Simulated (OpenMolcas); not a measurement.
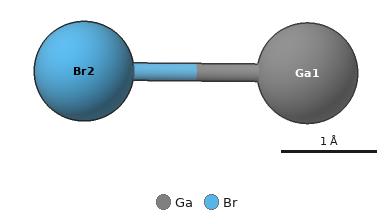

*The structure as given in the input (ball-and-stick view, seen at a tilt; atoms are numbered from 1 in the order of the input). Sticks mark near contacts.*

Bond lengths as drawn: Br–Ga 2.37 Å.

GaBr: excited-state calculation (part 1 of 2)

- system: GaBr
- method: CASPT2/ANO-RCC-VDZ, DKH2 (OpenMolcas 26.06)

The geometry comes from this level: PBE0-D4/def2-TZVP.

## The input
```
&GATEWAY
 Coord
 2
 angstrom
 Ga       0.000000       0.000000       0.013830
 Br       0.000000       0.000000       2.388120
 Basis=ANO-RCC-VDZ
 Group=NoSym

&SEWARD

&RASSCF
 FileOrb=$CurrDir/step2.RasOrb
 Spin=1
 Nactel=4 0 0
 Inactive=31
 Ras2=4
 CIRoot=2 2 1
 OrbListing=Nothing

&CASPT2
 Multistate=all
 NoMultistate
 IPEA=0.25
 Imaginary=0.3
```

Run on 1 thread of Arm Neoverse V1, 112 GiB of memory available, shared host.

Launch command:
```bash
export MOLCAS_MEM=1860
pymolcas step7.inp > step7.log
```

## Log
```
--- Start Module: gateway ---

                                              &GATEWAY

                       available to each process: 1.9 GB of memory, 1 thread

++    Symmetry information:
      ---------------------

                    Character Table for C1

                             E
                    a        1  x, y, xy, Rz, z, xz, Ry, yz, Rx, I
--

++    Basis set information:
      ----------------------

      Basis set label: GA.ANO-RCC...5S4P1D.

      Electronic valence basis set:
      ------------------
      Associated Effective Charge  31.000000 au
      Associated Actual Charge     31.000000 au
      Nuclear Model: Point charge

      Shell  nPrim  nBasis  Cartesian Spherical Contaminant
         s      20       5        X
         p      17       4        X
         d      11       1                 X

      Basis set label: BR.ANO-RCC...5S4P1D.

      Electronic valence basis set:
      ------------------
      Associated Effective Charge  35.000000 au
      Associated Actual Charge     35.000000 au
      Nuclear Model: Point charge

      Shell  nPrim  nBasis  Cartesian Spherical Contaminant
         s      20       5        X
         p      17       4        X
         d      11       1                 X
--

++    Molecular structure info:
      -------------------------

                    ************************************************
                    **** Cartesian Coordinates / bohr, angstrom ****
                    ************************************************

     Center  Label                x              y              z                     x              y              z
        1      GA1              0.000000       0.000000       0.026135              0.000000       0.000000       0.013830
        2      BR2              0.000000       0.000000       4.512893              0.000000       0.000000       2.388120
--

            Nuclear Potential Energy            241.82272319 au

--- Stop Module: gateway /rc=_RC_ALL_IS_WELL_ ---

--- Start Module: seward ---

                                              &SEWARD

                       available to each process: 1.9 GB of memory, 1 thread

               SEWARD will generate:
                  Multipole Moment integrals up to order  2
                  Kinetic Energy integrals
                  Nuclear Attraction integrals (point charge)
                  One-Electron Hamiltonian integrals
                  Velocity integrals
                  Relativistic Douglas-Kroll-Hess integrals:
                    - Parametrization         : EXP
                    - DKH order of Hamiltonian: 2
                    - DKH order of Properties : 0
                         - multipole moment operators
                         - electric potential operators
                         - contact operators
                  Orbital angular momentum around (  0.0000   0.0000   2.4211 )
                  Velocity quadrupole around (  0.0000   0.0000   2.4211 )
                  Atomic mean-field integrals
                  Two-Electron Repulsion integrals

                   Integrals are discarded if absolute value <: 1.00E-14
                   Integral cutoff threshold is set to       <: 1.00E-16

            Nuclear Potential Energy            241.82272319 au

      Basis set specifications :
      Symmetry species         a
      Basis functions           44

--- Stop Module: seward /rc=_RC_ALL_IS_WELL_ ---
--- Module seward spent 3 seconds ---

--- Start Module: rasscf ---

                                              &RASSCF

                       available to each process: 1.9 GB of memory, 1 thread

      Header of the ONEINT file:
      --------------------------

      OrdInt status: non-squared

      Cartesian coordinates in angstrom:
      -----------------------------------------------------
      No.  Label        X            Y            Z
      -----------------------------------------------------
       1   GA1        0.00000000   0.00000000   0.01383000
       2   BR2        0.00000000   0.00000000   2.38812000
      -----------------------------------------------------
      Nuclear repulsion energy =  241.82272319

++    Wave function specifications:
      -----------------------------

      Number of closed shell electrons          62
      Number of electrons in active shells       4
      Max number of holes in RAS1 space          0
      Max nr of electrons in RAS3 space          0
      Number of inactive orbitals               31
      Number of active orbitals                  4
      Number of secondary orbitals               9
      Spin quantum number                      0.0
      State symmetry                             1
--

++    Orbital specifications:
      -----------------------

      Symmetry species                           1
                                                 a
      Frozen orbitals                            0
      Inactive orbitals                         31
      Active orbitals                            4
      RAS1 orbitals                              0
      RAS2 orbitals                              4
      RAS3 orbitals                              0
      Secondary orbitals                         9
      Deleted orbitals                           0
      Number of basis functions                 44
--

++    CI expansion specifications:
      ----------------------------

      Number of CSFs                            20
      Number of spin combinations               21
      Number of determinants                    36
      Number of root(s) required                 2
      Root chosen for geometry opt.              2
      CI roots used                              1     2
      weights                                0.500 0.500
      highest root included in the CI            2
      max. size of the explicit Hamiltonian     20
--

++    Optimization specifications:
      ----------------------------

      RASSCF algorithm: Conventional
      Maximum number of macro iterations       200
      Maximum number of SX iterations          100
      Threshold for RASSCF energy            1.000E-08
      Threshold for max MO rotation          1.000E-01
      Threshold for max BLB element          1.000E-04
      Level shift parameter                  5.000E-01
      Make Quasi-Newton update
--

      The MO-coefficients are taken from the file:
      step2.RasOrb
      Title: RASSCF average (pseudo-natural) orbitals

      Total molecular charge    0.00

      ************************************************************************************************************************
      *                                            Wave function control section                                             *
      ************************************************************************************************************************

                                         RASSCF iterations: Energy and convergence statistics
                                         ----------------------------------------------------

          iter iter root      energy       change     param      element    value   shift minimum  type update hh:mm:ss
 Nr of preliminary CI iterations:   1
      Total energies have been shifted. Add                -4000.00 au
        1   1   31    0  -546.39554612    0.00E+00   1.50E-01*  30  36 1 -7.70E-02*  0.20   0.00    SX    NO    0:00:00
        2   1   10    0  -546.43452671   -3.90E-02* -6.60E-02   35  38 1  3.16E-02*  0.23   0.00    SX    NO    0:00:00
        3   1    6    0  -546.44039636   -5.87E-03*  3.22E-02   35  38 1  1.55E-02*  0.23   0.00    SX    NO    0:00:00
        4   1    6    0  -546.44171682   -1.32E-03* -1.60E-02   35  38 1  7.72E-03*  0.23   0.00    SX    NO    0:00:00
        5   1    6    0  -546.44202928   -3.12E-04* -1.39E-02   35  38 1  3.91E-03*  0.23   1.90    LS   YES    0:00:00
        6   1    5    0  -546.44212990   -1.01E-04* -2.47E-03   33  37 1  7.33E-04*  0.23   1.13    QN   YES    0:00:00
        7   1    5    0  -546.44213436   -4.45E-06* -7.74E-04   31  35 1  3.23E-04*  0.23   1.36    QN   YES    0:00:00
        8   1    4    0  -546.44213519   -8.32E-07* -2.59E-04   31  35 1  9.58E-05   0.23   1.12    QN   YES    0:00:00
        9   1    4    0  -546.44213525   -6.44E-08* -1.70E-04   30  36 1 -3.97E-05   0.23   1.30    QN   YES    0:00:00
       10   1    4    0  -546.44213526   -8.39E-09  -5.31E-05   30  36 1 -9.84E-06   0.23   1.21    QN   YES    0:00:00
      Convergence after 10 iterations
       11   1    4    0  -546.44213526   -8.18E-10  -5.31E-05   35  42 1 -2.89E-06   0.23   1.21    QN   YES    0:00:00

      ************************************************************************************************************************
                                                      Wave function printout:
                       occupation of active orbitals, and spin coupling of open shells (u,d: Spin up or down)
      ************************************************************************************************************************

      Note: transformation to natural orbitals
      has been made, which may change the order of the CSFs.

      printout of CI-coefficients larger than  0.05 for root  1
      energy=   -4546.532418
      conf/sym  1111     Coeff  Weight
             1  2200  -0.98005 0.96050
             4  u2d0  -0.07503 0.00563
             6  2020   0.13499 0.01822
             8  2002   0.11964 0.01431

      printout of CI-coefficients larger than  0.05 for root  2
      energy=   -4546.351853
      conf/sym  1111     Coeff  Weight
             5  u20d  -0.98022 0.96082
            13  02ud   0.11270 0.01270
            16  u02d   0.15501 0.02403

      Natural orbitals and occupation numbers for root  1
      sym 1:   1.997317   1.934458   0.039124   0.029101

      Natural orbitals and occupation numbers for root  2
      sym 1:   1.001016   1.947049   0.051935   1.000000

      ************************************************************************************************************************
      *                                                    Final results                                                     *
      ************************************************************************************************************************

++    Final optimization conditions:
      ------------------------------

      Average CI energy                           -4546.44213526
      RASSCF energy for state  2                  -4546.35185270
      Super-CI energy                                -0.00000000
      RASSCF energy change                           -0.00000000
      Max change in MO coefficients               5.034E-05
      Max non-diagonal density matrix element    -5.310E-05
      Maximum BLB matrix element                 -2.892E-06
      (orbital pair  35,  42 in symmetry   1)
      Norm of electronic gradient            1.420E-01
--

      Final state energy(ies):
      ------------------------

::    RASSCF root number  1 Total energy:  -4546.53241782
::    RASSCF root number  2 Total energy:  -4546.35185270
      Von Neumann Entropy (Root   1) =  0.24826

      Mulliken population analysis for root number:  1
      -----------------------------------------------

++    Molecular charges:
      ------------------

      Mulliken charges per centre
      ---------------------------

                GA1     BR2
      Total   30.3987 35.6013

      N-E      0.6013 -0.6013

      Total electronic charge=   66.000000

      Total            charge=   -0.000000
--

      Expectation values of various properties for root number:  1
      -----------------------------------------------------------

++    Molecular properties:
      ---------------------

      Charge (e):
                      =   -0.0000
      Dipole Moment (debye):
      Origin of the operator (angstrom)=    0.0000    0.0000    1.2812
                   X=  4.2058E-08               Y=  1.4722E-09               Z= -5.9059E+00           Total=  5.9059E+00
      Quadrupole Moment (debye*angstrom):
      Origin of the operator (angstrom)=    0.0000    0.0000    1.2812
                  XX= -3.3583E+01              XY= -9.3420E-03              XZ= -2.0081E-07              YY= -3.3232E+01
                  YZ= -5.9182E-09              ZZ= -3.6865E+01
      In traceless form (debye*angstrom)
                  XX=  1.4659E+00              XY= -1.4013E-02              XZ= -3.0121E-07              YY=  1.9923E+00
                  YZ= -8.8773E-09              ZZ= -3.4582E+00
--

      LoProp population analysis for root number:  1
      -----------------------------------------------

++    LoProp analysis:
      ----------------

++    Static properties:
      ------------------

      LoProp Charges per center

                   GA1      BR2
      Nuclear     31.0000  35.0000
      Electronic -30.5577 -35.4423

      Total        0.4423  -0.4423
--

      Natural Bond Order analysis for root number:  1
```

The OpenMolcas run behind this (2 atoms in its input) took 5.7 s (wall time) on one thread of Arm Neoverse V1. The machine was shared with other jobs.
